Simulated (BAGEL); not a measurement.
**CH3FSSi (SMILES FC1[SiH2]S1) at HF/def2-SVPD (density fitting with qzvpp-jkfit)**

Aim: the vertical electron affinity of CH3FSSi at HF/def2-SVPD (density fitting with qzvpp-jkfit), from 2 runs. 

Program for the calculation: BAGEL 1.2.2.

30 further runs of the same task are left out: 30 set aside as unsound or not needed.

## Step 1: The structure to begin with

CH3FSSi: 7 atoms, total charge 0, spin state singlet. As SMILES, `FC1[SiH2]S1`. The shape is that of a PBE0-D4/def2-TZVP optimisation.

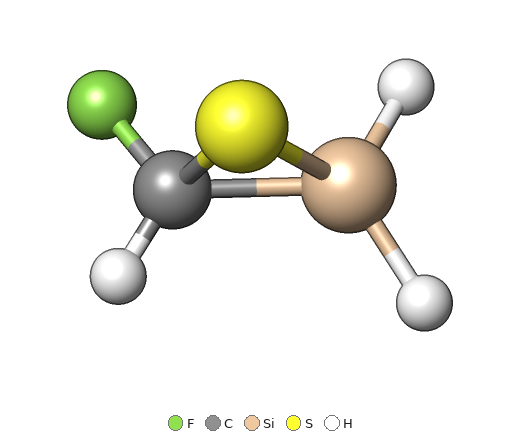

Viewed from a chosen angle; fluorine green, carbon grey, silicon light orange, sulfur yellow, hydrogen white.

## Step 2: The energy at HF/def2-SVPD (density fitting with qzvpp-jkfit)

The input, input.json:

```json
{ "bagel" : [

{
  "title" : "molecule",
  "basis" : "def2-svpd.json",
  "df_basis" : "qzvpp-jkfit",
  "angstrom" : true,
  "geometry" : [
    { "atom" : "F", "xyz" : [   -1.909000,    0.103100,    0.435700 ] },
    { "atom" : "C", "xyz" : [   -0.813100,    0.144100,   -0.378100 ] },
    { "atom" : "Si", "xyz" : [    0.883100,   -0.025600,    0.355100 ] },
    { "atom" : "S", "xyz" : [   -0.085400,   -1.497300,   -0.777900 ] },
    { "atom" : "H", "xyz" : [   -1.031700,    0.735800,   -1.262900 ] },
    { "atom" : "H", "xyz" : [    0.977500,   -0.211900,    1.817300 ] },
    { "atom" : "H", "xyz" : [    2.039800,    0.683800,   -0.235000 ] }
  ]
},
{ "title" : "hf" },
{ "title" : "print", "file" : "orbitals.molden", "orbitals" : true }

]}
```

The basis set def2-SVPD is read from a file made from the Basis Set Exchange's data (not shown).

Command:

```bash
BAGEL_NUM_THREADS=1 BAGEL input.json > input.out
```

What it wrote:

```text
* using 1 threads per process

  ===============================================================
  ===============================================================

  *** Geometry ***

  { "atom" : "F", "xyz" : [     -3.607487,      0.194831,      0.823354 ] },
  { "atom" : "C", "xyz" : [     -1.536536,      0.272310,     -0.714505 ] },
  { "atom" : "Si", "xyz" : [      1.668817,     -0.048377,      0.671042 ] },
  { "atom" : "S", "xyz" : [     -0.161383,     -2.829487,     -1.470018 ] },
  { "atom" : "H", "xyz" : [     -1.949630,      1.390460,     -2.386535 ] },
  { "atom" : "H", "xyz" : [      1.847207,     -0.400433,      3.434199 ] },
  { "atom" : "H", "xyz" : [      3.854663,      1.292195,     -0.444086 ] },

  Number of auxiliary basis functions:      462

  Since a DF basis is specified, we compute 2- and 3-index integrals:
    o Being stored without compression. Storage requirement is 0.051 GB

  Number of basis functions:      118
  Number of electrons      :       48

    * METHOD: MOLECULE                             0.28

  *** RHF ***

  === Nuclear Repulsion ===
   213.4406715523

      * DIIS with orbital gradients will be used.

  === RHF iteration (def2-svpd.json) ===
      0       -824.94882668          0.01574576           0.10
      1       -825.09089926          0.01135221           0.10
      2       -825.17180838          0.00148194           0.10
      3       -825.17439596          0.00046952           0.09
      4       -825.17460876          0.00013869           0.09
      5       -825.17464338          0.00004974           0.09
      6       -825.17464730          0.00001787           0.09
      7       -825.17464777          0.00000600           0.09
      8       -825.17464783          0.00000216           0.09
      9       -825.17464784          0.00000096           0.09
     10       -825.17464784          0.00000029           0.09
     11       -825.17464784          0.00000011           0.09
     12       -825.17464784          0.00000005           0.09
     13       -825.17464784          0.00000002           0.09
     14       -825.17464784          0.00000001           0.09
    * SCF iteration converged.

    * Permanent dipole moment:
           (   -0.882856,    -0.631030,    -0.028167) a.u.

    * METHOD: HF                                   1.62

    * METHOD: PRINT                                0.03

  ===============================================================
```

Wall time 2.1 s (1 thread of Arm Neoverse V1, shared host); peak memory 0.15 GiB.

## Step 3: The doublet anion at the same level

The input, input.json:

```json
{ "bagel" : [

{
  "title" : "molecule",
  "basis" : "def2-svpd.json",
  "df_basis" : "qzvpp-jkfit",
  "angstrom" : true,
  "geometry" : [
    { "atom" : "F", "xyz" : [      -1.909000,       0.103100,       0.435700 ] },
    { "atom" : "C", "xyz" : [      -0.813100,       0.144100,      -0.378100 ] },
    { "atom" : "Si", "xyz" : [       0.883100,      -0.025600,       0.355100 ] },
    { "atom" : "S", "xyz" : [      -0.085400,      -1.497300,      -0.777900 ] },
    { "atom" : "H", "xyz" : [      -1.031700,       0.735800,      -1.262900 ] },
    { "atom" : "H", "xyz" : [       0.977500,      -0.211900,       1.817300 ] },
    { "atom" : "H", "xyz" : [       2.039800,       0.683800,      -0.235000 ] }
  ]
},

{ "title" : "uhf", "charge" : -1, "nopen" : 1 },

{ "title" : "print", "file" : "orbitals.molden", "orbitals" : true }

]}
```

The basis set def2-SVPD is read from a file made from the Basis Set Exchange's data (not shown).

Command:

```bash
BAGEL_NUM_THREADS=1 BAGEL input.json > input.out
```

What it wrote:

```text
* using 1 threads per process

  ===============================================================
  ===============================================================

  *** Geometry ***

  { "atom" : "F", "xyz" : [     -3.607487,      0.194831,      0.823354 ] },
  { "atom" : "C", "xyz" : [     -1.536536,      0.272310,     -0.714505 ] },
  { "atom" : "Si", "xyz" : [      1.668817,     -0.048377,      0.671042 ] },
  { "atom" : "S", "xyz" : [     -0.161383,     -2.829487,     -1.470018 ] },
  { "atom" : "H", "xyz" : [     -1.949630,      1.390460,     -2.386535 ] },
  { "atom" : "H", "xyz" : [      1.847207,     -0.400433,      3.434199 ] },
  { "atom" : "H", "xyz" : [      3.854663,      1.292195,     -0.444086 ] },

  Number of auxiliary basis functions:      462

  Since a DF basis is specified, we compute 2- and 3-index integrals:
    o Being stored without compression. Storage requirement is 0.051 GB

  Number of basis functions:      118
  Number of electrons      :       48

    * METHOD: MOLECULE                             0.25

  *** Open-shell HF ***

  === Nuclear Repulsion ===
   213.4406715523

      * DIIS with orbital gradients will be used.

  === UHF iteration (def2-svpd.json) ===
      0       -824.71496732          0.03623288           0.21
      1       -824.86720728          0.03653217           0.22
      2       -824.98371471          0.02206821           0.21
      3       -825.08807208          0.00295335           0.21
      4       -825.09584275          0.00147667           0.20
      5       -825.09973433          0.00099207           0.20
      6       -825.10377927          0.00059918           0.21
      7       -825.10597867          0.00053465           0.22
      8       -825.10740481          0.00045888           0.22
      9       -825.10932508          0.00050912           0.21
     10       -825.11031349          0.00047519           0.21
     11       -825.11146065          0.00040581           0.21
     12       -825.11416853          0.00031093           0.21
     13       -825.11494593          0.00028068           0.21
     14       -825.11582525          0.00025703           0.21
     15       -825.11630373          0.00043767           0.21
     16       -825.11620057          0.00015988           0.21
     17       -825.11649860          0.00022546           0.21
     18       -825.11660565          0.00008333           0.22
     19       -825.11664284          0.00004614           0.22
     20       -825.11664991          0.00002613           0.22
     21       -825.11665270          0.00002167           0.22
     22       -825.11665413          0.00001066           0.21
     23       -825.11665480          0.00000633           0.22
     24       -825.11665496          0.00000430           0.21
     25       -825.11665504          0.00000256           0.22
     26       -825.11665507          0.00000146           0.22
     27       -825.11665508          0.00000092           0.21
     28       -825.11665508          0.00000065           0.20
     29       -825.11665508          0.00000037           0.21
     30       -825.11665508          0.00000022           0.21
     31       -825.11665509          0.00000015           0.21
     32       -825.11665509          0.00000010           0.21
     33       -825.11665509          0.00000004           0.21
     34       -825.11665509          0.00000002           0.21
     35       -825.11665509          0.00000001           0.21
     36       -825.11665509          0.00000001           0.21
    * SCF iteration converged.

    * S^2 (UHF) is 0.7604

    * Permanent dipole moment:
           (    0.885617,     0.230073,     0.702665) a.u.

    * METHOD: UHF                                  8.06

    * METHOD: PRINT                                0.03

  ===============================================================
```

Run time: 8.7 s. Hardware: 1 thread of Arm Neoverse V1, shared host; peak memory 0.16 GiB.

## Step 4: Summary of results

At HF/def2-SVPD (density fitting with qzvpp-jkfit):

```
                                         quantity          value
                    singlet CH3FSSi: total energy  -825.17465 Eh
                   singlet CH3FSSi: dipole moment         2.76 D
                     singlet CH3FSSi: HOMO energy      -10.31 eV
                     singlet CH3FSSi: LUMO energy        1.92 eV
                   singlet CH3FSSi: HOMO–LUMO gap       12.23 eV
                      doublet anion: total energy  -825.11666 Eh
                              doublet anion: ⟨S²⟩          0.760
vertical electron affinity (to the doublet anion)      -1.578 eV
```

In words: The anion lies 1.58 eV (36 kcal/mol) above the neutral: the electron isn't bound at this level, and such a value depends on the basis. Hartree–Fock misses the correlation that binds many anions.
